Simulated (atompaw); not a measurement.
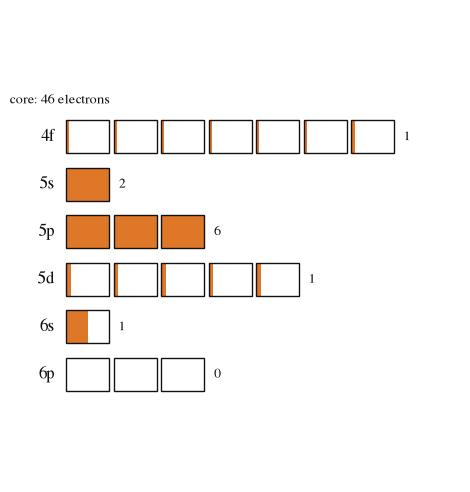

The valence shells of the reference configuration: a box for each of the 2l + 1 orbitals, shaded by the share of the shell that is filled, with the electron count at the right.

## Run report: Ce, pseudopotential generation

- system: cerium (Ce, Z = 58), core [Kr] 4d10, reference valence 4f1 5s2 5p6 5d1 6s1 6p0 (an ion of charge +1), valence charge 12.
- method: PAW (atompaw) potential, LDA (PW92), scalar-relativistic, made with atompaw 4.2.0.5

**Input file**
```
Ce 58
LDA-PW scalarrelativistic loggrid 2001 logderivrange -5 5 251
6 6 5 4 0 0
6 0 1
6 1 0
5 2 1
4 3 1
0 0 0
c
c
c
c
v
v
c
c
c
v
v
c
c
v
v
3
3.00 2.55 2.00 1.85
n
n
y
3.2
n
y
-0.45
n
custom rrkj vanderbiltortho besselshape
4 1 ultrasoft
2.75
2.25
1.95
3.00
3.00
3.00
1.10
1.10
```

The lines that ask for output files, and the closing END, are left off the end of the input.

Command:
```bash
atompaw < Ce.input > Ce.log
```

**The program's output**
```
 Completed calculations for Ce (AE)

 Exchange-correlation type: LDA, Perdew-Wang correlation

 Radial integration grid is logarithmic
 r0 =   1.1590330E-04 h =   6.7223912E-03   n =      2001 rmax =   8.0000000E+01

 Scalar relativistic calculation

 AEatom converged in  38 iterations
   nz     =  58.00
   delta  =       3.213788110732E-15

 All Electron Orbital energies:
  n  l      occupancy      energy
  1  0      2.0000000E+00 -2.9572857E+03
  2  0      2.0000000E+00 -4.7395506E+02
  3  0      2.0000000E+00 -1.0237044E+02
  4  0      2.0000000E+00 -2.1037343E+01
  5  0      2.0000000E+00 -3.4329121E+00
  6  0      1.0000000E+00 -6.4292906E-01
  2  1      6.0000000E+00 -4.2473082E+02
  3  1      6.0000000E+00 -8.6714121E+01
  4  1      6.0000000E+00 -1.5922141E+01
  5  1      6.0000000E+00 -2.1502093E+00
  6  1      0.0000000E+00 -4.1250189E-01
  3  2      1.0000000E+01 -6.4415736E+01
  4  2      1.0000000E+01 -8.5582528E+00
  5  2      1.0000000E+00 -6.4305190E-01
  4  3      1.0000000E+00 -8.5223136E-01

 Total energy
   Total                    :   -17707.31309402413899

 ---
 Completed calculations for Ce (SC)

 Exchange-correlation type: LDA, Perdew-Wang correlation

 Radial integration grid is logarithmic
 r0 =   1.1590330E-04 h =   6.7223912E-03   n =      2001 rmax =   8.0000000E+01

 Scalar relativistic calculation

 SCatom converged in   4 iterations
   nz     =  58.00
   delta  =       2.912691901667E-15

 Valence Electron Orbital energies:
  n  l      occupancy      energy
   5  0      2.0000000E+00 -3.4329121E+00
   6  0      1.0000000E+00 -6.4292906E-01
   5  1      6.0000000E+00 -2.1502093E+00
   6  1      0.0000000E+00 -4.1250189E-01
   5  2      1.0000000E+00 -6.4305189E-01
   4  3      1.0000000E+00 -8.5223136E-01

 Total energy
   Total                    :   -17707.31309401855833
   Valence                  :     -467.90925158062714

 PAW parameters:
       lmax =            3
         rc =    3.0085632617919149
        irc =         1513
   rc_shape =    2.5602848167937715
    rc_vloc =    2.0099302698378203
    rc_core =    1.8541502235767735
   Vloc: Non norm-conserving form with l= 4;e=   1.0000E+00
   Projector type: RRKJ pseudization + Vanderbilt ortho.
   Bessel compensation charge shape zeroed at   2.5603E+00

 Number of basis functions     8
 No.   n  nodes  l      Energy         Cp coeff         Occ
  1    5    4    0   -0.3432912E+01 -0.1618996E+02  0.2000000E+01
  2    6    5    0   -0.6429291E+00 -0.3941181E+02  0.1000000E+01
  3    5    3    1   -0.2150209E+01 -0.2932526E+01  0.6000000E+01
  4    6    4    1   -0.4125019E+00 -0.4033528E+01  0.0000000E+00
  5    5    2    2   -0.6430519E+00  0.1654293E+01  0.1000000E+01
  6  999    3    2    0.3200000E+01  0.4817243E+00  0.0000000E+00
  7    4    0    3   -0.8522314E+00  0.4407293E+03  0.1000000E+01
  8  999    1    3   -0.4500000E+00  0.4029319E+03  0.0000000E+00

 Eigenvalues of overlap operator (in the basis of projectors):
    1       -7.74226635E-02
    2        2.30782450E-01
    3        1.46361559E+00
    4        1.92047814E+00
    5        1.91813166E+01
    6        3.46997230E+01
    7        4.89722352E+02
    8        4.87503363E+03

The overlap operator has at least one negative eigenvalue!
It might be not positive definite...
Program is stopping.
This probably means that your projectors are too similar
or that your PAW basis is incomplete.
Advice: try to change your input parameters (f.i. : reference energies).
```

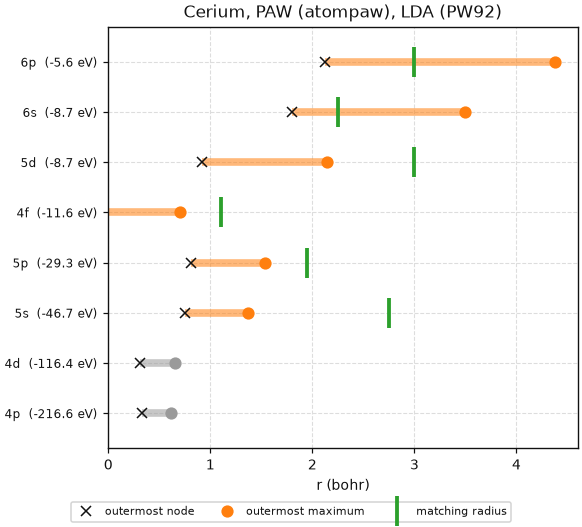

Outer shells of the all-electron reference atom: each bar runs from the outermost node (or the nucleus) to the outermost maximum of u(r); the tick is the radius chosen for the pseudo-wave. Shells without a tick have no pseudo-wave of their own. Levels, nodes and maxima are from ld1.x, scalar-relativistic.

- Radii against the shells: 5s: 2.75 bohr, outside the maximum; 5p: 1.95 bohr, outside the maximum; 4f: 1.10 bohr, outside the maximum; 5d: 3.00 bohr, outside the maximum; 6s: 2.25 bohr, between node and maximum; 6p: 3.00 bohr, between node and maximum.

**Outcome**

| quantity | value |
| --- | --- |
| outcome | ended with an error |
| hardware | 1 CPU thread, shared host |
| wall time | 12 s |

**Diagnosis**

The generator stopped with the message “atompaw: The overlap operator has at least one negative eigenvalue!”. In words: the overlap operator built from these waves and projectors is not positive definite.
